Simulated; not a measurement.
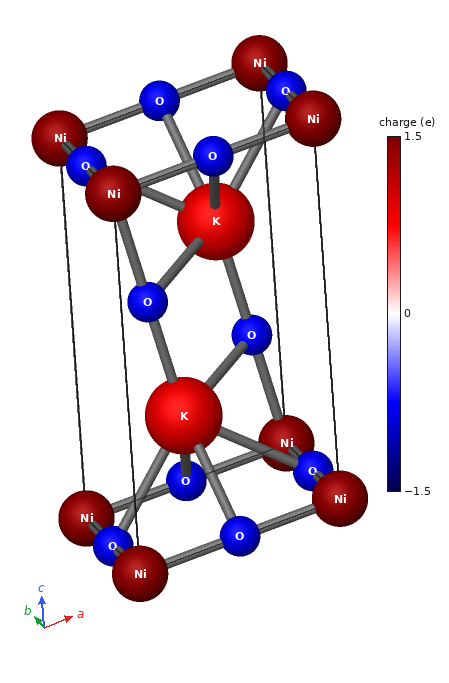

Crystal structure, ball-and-stick style, seen slightly off an axis. Atoms at the boundary of the simulation cell (the box) are drawn once for each face, edge or corner they touch. The atoms of this K2NiO4 cell are coloured by their Bader charge.

Run with DFT, PAW plane waves, r2SCAN+U and these settings: a kinetic-energy cutoff of 500 eV, 5×5×5 k-mesh, Gaussian smearing of 0.023 eV, U_eff = 5.68 eV on Ni d, collinear spins. The state is ferromagnetic.

Question: Give the charges by element.

Answer: Most positive: Ni; most negative: O. Charges: about K +0.9 e; Ni +1.4 e; O -0.8 e.

The picture shows a generated cell, made by putting these elements into a known structure type (the compound may or may not exist in this form); the geometry isn't optimised. It was the input of a calculation with the program.

At this level of theory the cell isn't at rest (forces up to 1.8 eV/Å), so its distances can differ from those at equilibrium, the more so the softer the solid, and its magnetic state may change on relaxation.

The run behind this (7 atoms in its input) needed 3.4 min (wall time) on one thread (processor not recorded). The program was a development build.
